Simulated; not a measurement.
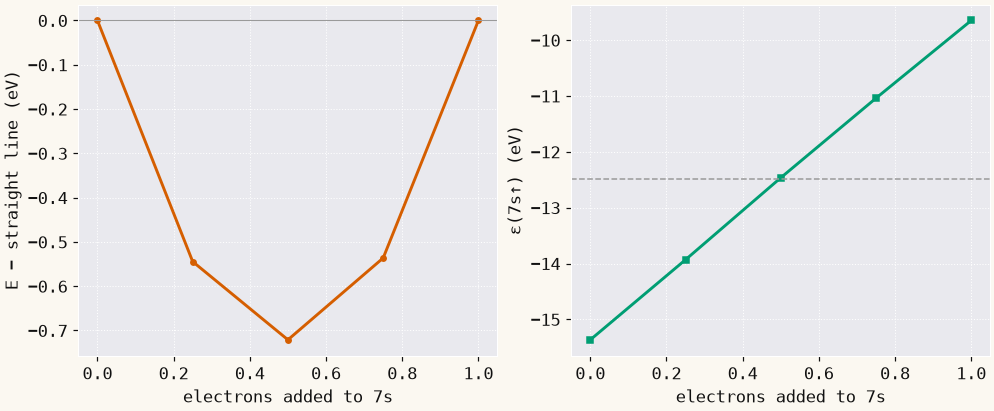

Level of theory: scalar-relativistic Kohn-Sham, PBE, spin-polarised, spherical densities, finite nucleus. Computed with the in-house radial solver. The occupation of the 7s shell is varied from Bk²⁺ ([Rn] 5f9 (high spin)) to Bk⁺ ([Rn] 5f9 7s1 (high spin)), with spherical fractional occupations. The plot shows the total energy less the straight line between the end points, and the eigenvalue of 7s↑ (the dashed line is minus the energy to take the whole electron out).

Is the energy convex or concave in the occupation, and by how much?

The curve is convex (below the straight line), with the largest deviation among the points computed, −0.72 eV, at 0.5. The end points differ by 12.5 eV, the energy to take the electron out. The eigenvalue, which is the slope of the energy (Janak's theorem), moves from −15.4 eV at 0 to −9.65 eV at 1; for a straight line it would stay constant, and a parabola would sag by an eighth of this change, scaled to a whole electron, 0.71 eV. Convexity is the delocalisation error: fractional charges are too low in energy.

Run times: 5 timed runs behind this took 0.52 to 0.54 s of wall time each (median 0.53 s), on one thread (processor not recorded).
